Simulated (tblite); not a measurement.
# Molecular dynamics, with input and output: C3H7BGe (part 1 of 4)

C3H7BGe, computed with GFN2-xTB, R-SCC (tblite 0.8.0).

The geometry was optimised with GFN2-xTB.

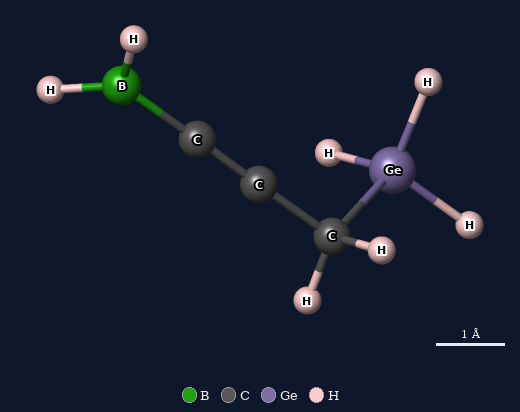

Fig. 1: The input geometry (ball-and-stick view, seen at a tilt). Sticks mark near contacts. Bond lengths as drawn: B–C 1.49 Å, B–H 1.17 Å, C–C 1.21 to 1.44 Å, C–Ge 1.99 Å, C–H 1.09 Å and Ge–H 1.49 to 1.50 Å.

Input file (calc.py)
```python
"""GFN2-xTB molecular dynamics with ASE"""
import json
import numpy as np
from ase.io import read
from tblite.ase import TBLite
from ase.units import Hartree
from ase.units import Debye
from ase import units
from ase.md.velocitydistribution import MaxwellBoltzmannDistribution, Stationary, ZeroRotation
from ase.md.verlet import VelocityVerlet

mol = read("molecule.xyz")
start = mol.get_positions()

mol.calc = TBLite(method="GFN2-xTB", verbosity=0)
MaxwellBoltzmannDistribution(mol, temperature_K=300, rng=np.random.default_rng(38))
Stationary(mol)
ZeroRotation(mol)
dyn = VelocityVerlet(mol, timestep=0.25 * units.fs, trajectory="md.traj", logfile="-", loginterval=10)
dyn.run(600)
print(f"Energy: {mol.get_potential_energy() / Hartree:.6f} Eh")
print(f"Dipole: {np.linalg.norm(mol.get_dipole_moment()) / Debye:.4f} D")
for a, q in zip(mol, mol.get_charges()):
    print(f"{a.symbol}{a.index + 1} {q:+.4f}")
print("Final positions (angstrom):")
for a in mol:
    print(f"{a.symbol:<2} {a.x:12.6f} {a.y:12.6f} {a.z:12.6f}")
json.dump(dict(energy=mol.get_potential_energy(), forces=mol.get_forces().tolist(), dipole=mol.get_dipole_moment().tolist(), charges=mol.get_charges().tolist(),
               symbols=mol.get_chemical_symbols(), start=start.tolist(), final=mol.positions.tolist()), open("results.json", "w"))
```

File molecule.xyz
```
12

B      0.475869     2.913364     0.871867
C      0.235552     1.447711     0.757666
C      0.042972     0.252576     0.687156
C     -0.184954    -1.161349     0.574535
Ge    -0.281230    -1.702326    -1.335159
H      1.571416     3.311994     0.983880
H     -0.431343     3.653699     0.850342
H      0.624485    -1.716572     1.057762
H     -1.127157    -1.430998     1.060653
H     -1.411837    -1.018610    -2.031312
H     -0.497064    -3.182893    -1.422729
H      0.983290    -1.366497    -2.054761
```

Command:
```bash
python calc.py
```

The program's output
```
Time[ps]      Etot[eV]     Epot[eV]     Ekin[eV]    T[K]
0.0000        -355.1634    -355.5605       0.3972   256.0
0.0025        -355.1631    -355.4472       0.2842   183.2
0.0050        -355.1632    -355.3859       0.2227   143.6
0.0075        -355.1631    -355.3267       0.1636   105.4
0.0100        -355.1631    -355.3275       0.1644   106.0
0.0125        -355.1632    -355.3980       0.2348   151.3
0.0150        -355.1631    -355.4208       0.2577   166.1
0.0175        -355.1633    -355.4523       0.2890   186.3
0.0200        -355.1631    -355.3592       0.1961   126.4
0.0225        -355.1631    -355.3119       0.1488    95.9
0.0250        -355.1632    -355.3548       0.1916   123.5
0.0275        -355.1632    -355.3458       0.1826   117.7
0.0300        -355.1632    -355.3580       0.1948   125.6
0.0325        -355.1632    -355.3639       0.2007   129.4
0.0350        -355.1631    -355.3024       0.1392    89.8
0.0375        -355.1632    -355.3075       0.1443    93.1
0.0400        -355.1632    -355.3497       0.1865   120.3
0.0425        -355.1632    -355.3960       0.2328   150.1
0.0450        -355.1633    -355.4164       0.2532   163.2
0.0475        -355.1632    -355.3480       0.1848   119.2
0.0500        -355.1632    -355.3161       0.1529    98.6
0.0525        -355.1632    -355.2613       0.0981    63.2
0.0550        -355.1631    -355.2889       0.1258    81.1
0.0575        -355.1633    -355.4135       0.2502   161.3
0.0600        -355.1632    -355.4136       0.2504   161.4
0.0625        -355.1633    -355.4169       0.2537   163.5
0.0650        -355.1633    -355.3631       0.1998   128.8
0.0675        -355.1631    -355.2846       0.1215    78.3
0.0700        -355.1633    -355.3155       0.1522    98.1
0.0725        -355.1632    -355.3309       0.1677   108.1
0.0750        -355.1633    -355.3932       0.2300   148.3
0.0775        -355.1633    -355.4038       0.2405   155.1
0.0800        -355.1632    -355.3723       0.2091   134.8
0.0825        -355.1633    -355.3791       0.2158   139.1
0.0850        -355.1632    -355.3368       0.1736   111.9
0.0875        -355.1632    -355.3629       0.1997   128.7
0.0900        -355.1633    -355.4051       0.2418   155.9
0.0925        -355.1632    -355.3460       0.1828   117.9
0.0950        -355.1633    -355.3347       0.1715   110.5
0.0975        -355.1632    -355.3126       0.1493    96.3
0.1000        -355.1632    -355.3081       0.1450    93.5
0.1025        -355.1633    -355.4021       0.2387   153.9
0.1050        -355.1632    -355.4043       0.2411   155.4
0.1075        -355.1633    -355.3985       0.2352   151.6
0.1100        -355.1632    -355.3139       0.1506    97.1
0.1125        -355.1632    -355.2559       0.0928    59.8
0.1150        -355.1633    -355.2961       0.1328    85.6
0.1175        -355.1631    -355.2930       0.1298    83.7
0.1200        -355.1634    -355.4031       0.2398   154.6
0.1225        -355.1633    -355.3948       0.2315   149.2
0.1250        -355.1632    -355.3285       0.1653   106.6
0.1275        -355.1633    -355.3239       0.1606   103.6
0.1300        -355.1632    -355.2956       0.1324    85.4
0.1325        -355.1633    -355.3182       0.1549    99.9
0.1350        -355.1633    -355.3468       0.1836   118.3
0.1375        -355.1633    -355.3655       0.2022   130.4
0.1400        -355.1633    -355.3711       0.2078   133.9
0.1425        -355.1632    -355.3348       0.1716   110.6
0.1450        -355.1633    -355.3594       0.1962   126.5
0.1475        -355.1633    -355.4017       0.2384   153.7
0.1500        -355.1632    -355.3662       0.2030   130.9
Energy: -13.059466 Eh
Dipole: 1.4653 D
B1 +0.2385
C2 -0.1186
C3 -0.0234
C4 -0.0739
Ge5 +0.0918
H6 -0.0940
H7 -0.0906
H8 +0.0546
H9 +0.0535
H10 -0.0035
H11 -0.0236
H12 -0.0107
Final positions (angstrom):
B      0.486363     2.951095     0.966997
C      0.310202     1.492771     0.672216
C      0.026124     0.301365     0.684739
C     -0.225860    -1.144498     0.554952
Ge    -0.284695    -1.725781    -1.339396
H      1.585872     3.493311     0.989407
H     -0.478500     3.562637     1.322482
H      0.560543    -1.650455     1.124035
H     -1.138810    -1.476097     1.025936
H     -1.544801    -1.368698    -1.928507
H     -0.181076    -3.223039    -1.446513
H      0.844371    -1.121222    -2.077568
```

Trajectory as extended XYZ (Å, eV, eV/Å), 61 frames, from step=0 to step=600
```
12
Properties=species:S:1:pos:R:3:forces:R:3 step=0 time_fs=0.0 energy=-355.56053 temperature=256.0
B     0.4759    2.9134    0.8719    0.0013  -0.0008  -0.0012
C     0.2356    1.4477    0.7577    0.0006  -0.0014   0.0013
C     0.0430    0.2526    0.6872   -0.0001  -0.0015   0.0002
C    -0.1850   -1.1614    0.5745   -0.0024  -0.0010  -0.0037
Ge   -0.2812   -1.7023   -1.3352   -0.0012  -0.0016   0.0006
H     1.5714    3.3120    0.9839    0.0020   0.0030  -0.0022
H    -0.4313    3.6537    0.8503   -0.0022  -0.0014   0.0028
H     0.6245   -1.7166    1.0578   -0.0011   0.0040   0.0005
H    -1.1272   -1.4310    1.0607   -0.0002  -0.0008   0.0011
H    -1.4118   -1.0186   -2.0313    0.0019   0.0006   0.0008
H    -0.4971   -3.1829   -1.4227   -0.0004   0.0012   0.0000
H     0.9833   -1.3665   -2.0548    0.0019  -0.0003  -0.0003
12
Properties=species:S:1:pos:R:3:forces:R:3 step=10 time_fs=2.5 energy=-355.44725 temperature=183.2
B     0.4838    2.9142    0.8747   -0.8801  -0.7351  -0.1820
C     0.2377    1.4528    0.7746   -0.0932  -0.1923  -0.0250
C     0.0220    0.2632    0.6864    0.4527   0.0781   0.0788
C    -0.1753   -1.1468    0.5820    0.4757  -0.4128  -0.4372
Ge   -0.2817   -1.7054   -1.3375    0.3215  -0.5214   0.0342
H     1.5562    3.2420    0.9312    1.2243   0.6152   0.1295
H    -0.4301    3.6148    0.8332   -0.2765   0.4326   0.0437
H     0.6142   -1.7697    1.0397   -0.0395   0.4826  -0.0376
H    -1.0924   -1.3809    1.0763   -0.8031  -0.3803   0.2827
H    -1.3906   -1.0297   -2.0404   -0.3071   0.0893  -0.1248
H    -0.4616   -3.2398   -1.4448    0.0484   0.6345   0.0666
H     0.9719   -1.3354   -2.0946   -0.1232  -0.0904   0.1710
12
Properties=species:S:1:pos:R:3:forces:R:3 step=20 time_fs=5.0 energy=-355.38593 temperature=143.6
B     0.4878    2.9116    0.8767   -0.2056  -0.3294  -0.2293
C     0.2393    1.4570    0.7915   -0.1356  -0.2373  -0.0269
C     0.0033    0.2742    0.6859    0.7310  -0.0542   0.1324
C    -0.1639   -1.1343    0.5876   -0.4596  -0.7683  -0.3551
Ge   -0.2819   -1.7089   -1.3398    0.3484  -0.5131   0.0082
H     1.6019    3.2046    0.8853    0.3516   0.5000   0.1133
H    -0.4425    3.5995    0.8187   -0.0322   0.4369   0.0900
H     0.6026   -1.7957    1.0203    0.1214   0.6356   0.0936
H    -1.0979   -1.3514    1.1050   -0.2579  -0.3761  -0.0939
H    -1.3863   -1.0361   -2.0560   -0.3573   0.0465  -0.0954
H    -0.4236   -3.2612   -1.4630    0.0215   0.7873   0.1064
H     0.9537   -1.3094   -2.1247   -0.1258  -0.1279   0.2567
12
Properties=species:S:1:pos:R:3:forces:R:3 step=30 time_fs=7.5 energy=-355.32667 temperature=105.4
B     0.4905    2.9073    0.8773    0.6289   0.4532  -0.3245
C     0.2404    1.4600    0.8082   -0.1232  -0.1168  -0.0145
C    -0.0119    0.2847    0.6862    0.7910  -0.3972   0.1500
C    -0.1549   -1.1256    0.5914   -1.6307  -0.7249  -0.2683
Ge   -0.2818   -1.7127   -1.3422    0.0685  -0.0272  -0.0513
H     1.6672    3.1965    0.8466   -0.9318   0.2149   0.1505
H    -0.4556    3.6089    0.8096    0.4430   0.1609   0.1368
H     0.5991   -1.7856    1.0070    0.4269   0.4341   0.3146
H    -1.1180   -1.3440    1.1280    0.5214  -0.2607  -0.5314
H    -1.4021   -1.0404   -2.0766   -0.1391  -0.1223   0.0962
H    -0.3845   -3.2378   -1.4750   -0.0481   0.4775   0.1101
H     0.9287   -1.2906   -2.1400   -0.0069  -0.0915   0.2318
12
Properties=species:S:1:pos:R:3:forces:R:3 step=40 time_fs=10.0 energy=-355.32748 temperature=106.0
B     0.4965    2.9053    0.8761    0.7144   0.8134  -0.3731
C     0.2407    1.4625    0.8249   -0.1175  -0.0101  -0.0135
C    -0.0231    0.2933    0.6871    0.7082  -0.6369   0.1379
C    -0.1536   -1.1203    0.5936   -1.5824  -0.5618  -0.4701
Ge   -0.2817   -1.7166   -1.3445   -0.2172   0.7986   0.0132
H     1.6826    3.2022    0.8169   -1.1082   0.1224   0.1880
H    -0.4441    3.6286    0.8085    0.5620   0.0020   0.1490
H     0.6197   -1.7491    1.0114    0.4503   0.2918   0.3271
H    -1.1113   -1.3527    1.1220    0.4501  -0.2697  -0.4282
H    -1.4261   -1.0519   -2.0914    0.0948  -0.2580   0.2775
H    -0.3483   -3.1881   -1.4807   -0.1265  -0.2937   0.0678
H     0.9035   -1.2771   -2.1418    0.1720   0.0022   0.1244
12
Properties=species:S:1:pos:R:3:forces:R:3 step=50 time_fs=12.5 energy=-355.39799 temperature=151.3
B     0.5061    2.9076    0.8729    0.1390   0.5513  -0.2925
C     0.2405    1.4649    0.8415   -0.1512  -0.0358  -0.0500
C    -0.0308    0.2989    0.6888    0.5333  -0.5815   0.1231
C    -0.1596   -1.1180    0.5935   -0.2096  -0.4690  -0.7618
Ge   -0.2818   -1.7198   -1.3469   -0.2725   1.4189   0.1858
H     1.6373    3.2163    0.7981   -0.1354   0.2474   0.1466
H    -0.4016    3.6497    0.8162    0.1874   0.0988   0.1233
H     0.6646   -1.6939    1.0338   -0.0168   0.3555   0.0321
H    -1.0817   -1.3784    1.0928   -0.3650  -0.4147   0.1358
H    -1.4453   -1.0781   -2.0904    0.1592  -0.2633   0.3205
H    -0.3195   -3.1560   -1.4824   -0.1560  -0.9889   0.0193
H     0.8883   -1.2635   -2.1362    0.2876   0.0812   0.0177
12
Properties=species:S:1:pos:R:3:forces:R:3 step=60 time_fs=15.0 energy=-355.42083 temperature=166.1
B     0.5163    2.9128    0.8681   -0.7570  -0.0395  -0.1184
C     0.2396    1.4670    0.8578   -0.1894  -0.1228  -0.1304
C    -0.0359    0.3016    0.6911    0.2667  -0.3376   0.1198
C    -0.1668   -1.1180    0.5897    0.6528  -0.3405  -0.6957
Ge   -0.2820   -1.7219   -1.3491    0.0094   0.9359   0.3012
H     1.5872    3.2460    0.7875    1.2856   0.4657   0.0306
H    -0.3488    3.6773    0.8311   -0.3536   0.2742   0.0942
H     0.7087   -1.6187    1.0582   -0.4470   0.2028  -0.2342
H    -1.0709   -1.4280    1.0701   -0.5725  -0.3547   0.3864
H    -1.4561   -1.1194   -2.0710   -0.0003  -0.1363   0.1935
H    -0.2996   -3.1770   -1.4824   -0.1163  -0.6105   0.0538
H     0.8894   -1.2455   -2.1291    0.2214   0.0633  -0.0009
12
Properties=species:S:1:pos:R:3:forces:R:3 step=70 time_fs=17.5 energy=-355.45230 temperature=186.3
B     0.5231    2.9182    0.8626   -0.1936   0.2296  -0.0590
C     0.2377    1.4686    0.8734   -0.1749  -0.1416  -0.2371
C    -0.0397    0.3026    0.6939   -0.0428  -0.0701   0.1122
C    -0.1716   -1.1197    0.5827    0.0124  -0.3297  -0.2300
Ge   -0.2822   -1.7232   -1.3510    0.5006  -0.0026   0.3703
H     1.6022    3.3001    0.7795    0.6971   0.0688   0.0310
H    -0.3145    3.7193    0.8519   -0.4090   0.0911   0.0811
H     0.7286   -1.5331    1.0701   -0.3811  -0.2737  -0.2226
H    -1.0880   -1.4961    1.0671    0.3166   0.1646   0.0157
H    -1.4676   -1.1685   -2.0406   -0.2789   0.0469  -0.0246
H    -0.2866   -3.2323   -1.4791   -0.0616   0.2449   0.1150
H     0.9031   -1.2241   -2.1216    0.0151  -0.0283   0.0479
12
Properties=species:S:1:pos:R:3:forces:R:3 step=80 time_fs=20.0 energy=-355.35922 temperature=126.4
B     0.5288    2.9250    0.8568    0.6199   0.9050  -0.0059
C     0.2349    1.4695    0.8879   -0.1125  -0.0179  -0.3459
C    -0.0437    0.3033    0.6974   -0.2914   0.1254   0.0884
C    -0.1761   -1.1231    0.5743   -0.5461  -0.1545  -0.0751
Ge   -0.2820   -1.7246   -1.3526    0.7636  -0.4825   0.3735
H     1.6559    3.3572    0.7735   -0.5836  -0.5403   0.0731
H    -0.3025    3.7652    0.8773   -0.0585  -0.3676   0.0451
H     0.7278   -1.4639    1.0697    0.0553  -0.7589  -0.0415
H    -1.0892   -1.5552    1.0661    0.7103   0.5483  -0.1751
H    -1.4947   -1.2154   -2.0111   -0.3602   0.1358  -0.1382
H    -0.2774   -3.2751   -1.4692   -0.0188   0.7103   0.1306
H     0.9176   -1.2044   -2.1115   -0.1781  -0.1031   0.0711
12
Properties=species:S:1:pos:R:3:forces:R:3 step=90 time_fs=22.5 energy=-355.31187 temperature=95.9
B     0.5376    2.9366    0.8509    0.6338   0.8320   0.1440
C     0.2316    1.4704    0.9006   -0.0331   0.2016  -0.4505
C    -0.0490    0.3045    0.7013   -0.3823   0.2112   0.0790
C    -0.1830   -1.1271    0.5654    0.0600   0.2182  -0.1583
Ge   -0.2813   -1.7263   -1.3540    0.5246  -0.4240   0.2822
H     1.6799    3.3843    0.7716   -0.8926  -0.7151   0.0449
H    -0.2950    3.7906    0.9053    0.1109  -0.5644  -0.0125
H     0.7285   -1.4380    1.0655    0.1692  -0.8579  -0.0819
H    -1.0529   -1.5841    1.0570    0.1157   0.4292   0.0959
H    -1.5415   -1.2549   -1.9888   -0.0693   0.0813  -0.0633
H    -0.2693   -3.2777   -1.4517    0.0128   0.6963   0.1033
H     0.9222   -1.1904   -2.0974   -0.2498  -0.1084   0.0171
12
Properties=species:S:1:pos:R:3:forces:R:3 step=100 time_fs=25.0 energy=-355.35481 temperature=123.5
B     0.5497    2.9523    0.8459   -0.0247  -0.1140   0.3298
C     0.2281    1.4722    0.9110    0.0305   0.3729  -0.5495
C    -0.0562    0.3067    0.7056   -0.2798   0.2083   0.1057
C    -0.1892   -1.1300    0.5557    1.2516   0.5722  -0.2116
Ge   -0.2801   -1.7283   -1.3551    0.0006   0.0246   0.2540
H     1.6556    3.3710    0.7720   -0.1627  -0.4154  -0.0470
H    -0.2828    3.7845    0.9327   -0.0781  -0.3194  -0.0451
H     0.7370   -1.4615    1.0552   -0.1515  -0.5627  -0.3413
H    -1.0116   -1.5889    1.0547   -0.7754   0.0412   0.5152
H    -1.5919   -1.2895   -1.9702    0.3185   0.0094   0.0459
H    -0.2606   -3.2410   -1.4281    0.0431   0.2222   0.0505
H     0.9126   -1.1825   -2.0828   -0.1722  -0.0393  -0.1069
12
Properties=species:S:1:pos:R:3:forces:R:3 step=110 time_fs=27.5 energy=-355.34579 temperature=117.7
B     0.5613    2.9673    0.8428   -1.1543  -1.3697   0.4933
C     0.2247    1.4759    0.9187    0.0537   0.3780  -0.6317
C    -0.0648    0.3100    0.7104   -0.0287   0.1714   0.1528
C    -0.1898   -1.1304    0.5452    1.0244   0.3260   0.2308
Ge   -0.2789   -1.7303   -1.3559   -0.4901   0.7007   0.3567
H     1.6255    3.3345    0.7693    1.1747   0.1522  -0.1706
H    -0.2759    3.7603    0.9577   -0.3766   0.1215  -0.0380
H     0.7373   -1.5182    1.0256   -0.3229  -0.1652  -0.4040
H    -1.0099   -1.5880    1.0791   -0.4636   0.2014   0.2027
H    -1.6243   -1.3233   -1.9494    0.5031   0.0059   0.0560
H    -0.2491   -3.1928   -1.4014    0.0839  -0.5893  -0.0004
H     0.8931   -1.1768   -2.0746   -0.0037   0.0671  -0.2477
12
Properties=species:S:1:pos:R:3:forces:R:3 step=120 time_fs=30.0 energy=-355.35796 temperature=125.6
B     0.5672    2.9752    0.8423   -0.9176  -1.5495   0.5236
C     0.2216    1.4814    0.9233    0.0485   0.2124  -0.6823
C    -0.0734    0.3141    0.7160    0.3025   0.1137   0.1755
C    -0.1856   -1.1291    0.5359   -0.1017   0.0362   0.7088
Ge   -0.2781   -1.7317   -1.3565   -0.6538   0.9046   0.4532
H     1.6555    3.3038    0.7573    0.7386   0.1534  -0.1521
H    -0.2892    3.7418    0.9802   -0.2402   0.2517  -0.0620
H     0.7203   -1.5853    0.9735   -0.1007   0.1117  -0.1420
H    -1.0335   -1.5745    1.1139    0.3309   0.5035  -0.4349
H    -1.6282   -1.3563   -1.9258    0.3679   0.0646  -0.0620
H    -0.2326   -3.1776   -1.3747    0.1243  -0.9174  -0.0185
H     0.8731   -1.1674   -2.0808    0.1012   0.1152  -0.3074
12
Properties=species:S:1:pos:R:3:forces:R:3 step=130 time_fs=32.5 energy=-355.36393 temperature=129.4
B     0.5684    2.9748    0.8447    0.0260  -0.9579   0.4527
C     0.2188    1.4879    0.9244    0.0267  -0.0397  -0.6844
C    -0.0805    0.3188    0.7225    0.6420   0.0354   0.1355
C    -0.1817   -1.1274    0.5299   -0.6670   0.2617   0.6302
Ge   -0.2778   -1.7324   -1.3567   -0.3251   0.2466   0.4513
H     1.7246    3.2810    0.7368   -0.7301  -0.1090  -0.0083
H    -0.3149    3.7365    0.9987    0.2611   0.0513  -0.1358
H     0.6980   -1.6466    0.9134    0.2537   0.2578   0.2275
H    -1.0412   -1.5333    1.1255    0.4064   0.3238  -0.5478
H    -1.6116   -1.3855   -1.9064   -0.0452   0.1443  -0.2693
H    -0.2090   -3.2117   -1.3490    0.1188  -0.2524  -0.0325
H     0.8583   -1.1518   -2.1046    0.0327   0.0380  -0.2192
12
Properties=species:S:1:pos:R:3:forces:R:3 step=140 time_fs=35.0 energy=-355.30237 temperature=89.8
B     0.5693    2.9689    0.8496    0.2585  -0.5470   0.3648
C     0.2160    1.4942    0.9221   -0.0114  -0.2819  -0.6201
C    -0.0845    0.3237    0.7296    0.9010  -0.0732   0.0280
C    -0.1807   -1.1243    0.5269   -0.1323   0.6715   0.1290
Ge   -0.2777   -1.7330   -1.3566    0.1159  -0.3553   0.3410
H     1.7555    3.2531    0.7155   -1.1955  -0.1180   0.0823
H    -0.3263    3.7348    1.0093    0.5357  -0.0699  -0.1676
H     0.6891   -1.6920    0.8660    0.2601   0.4620   0.4272
H    -1.0287   -1.4749    1.1076   -0.2915  -0.2392  -0.0532
H    -1.5974   -1.4062   -1.9029   -0.3936   0.1695  -0.4130
H    -0.1784   -3.2609   -1.3254    0.0655   0.4735  -0.0670
H     0.8450   -1.1341   -2.1411   -0.1124  -0.0919  -0.0513
12
Properties=species:S:1:pos:R:3:forces:R:3 step=150 time_fs=37.5 energy=-355.30750 temperature=93.1
B     0.5713    2.9598    0.8566   -0.1341  -0.4943   0.2877
C     0.2132    1.4992    0.9167   -0.0613  -0.4309  -0.4868
C    -0.0840    0.3281    0.7368    0.9757  -0.2645  -0.1126
C    -0.1803   -1.1179    0.5246    0.4312   0.7919  -0.1567
Ge   -0.2776   -1.7338   -1.3561    0.0889  -0.4508   0.0961
H     1.7206    3.2192    0.6985   -0.4964   0.0899   0.0439
H    -0.3080    3.7302    1.0103    0.3474   0.0671  -0.1077
H     0.6941   -1.7098    0.8434   -0.0160   0.6505   0.4710
H    -1.0323   -1.4297    1.0859   -0.6978  -0.6098   0.3005
H    -1.6041   -1.4174   -1.9227   -0.2577   0.0741  -0.3125
H    -0.1440   -3.2841   -1.3057    0.0018   0.7440  -0.0994
H     0.8254   -1.1217   -2.1810   -0.1816  -0.1673   0.0765
```

The tblite run behind this (12 atoms in its input) took 2.9 s on one thread of Arm Neoverse V1. The host was shared, so the time is rough.
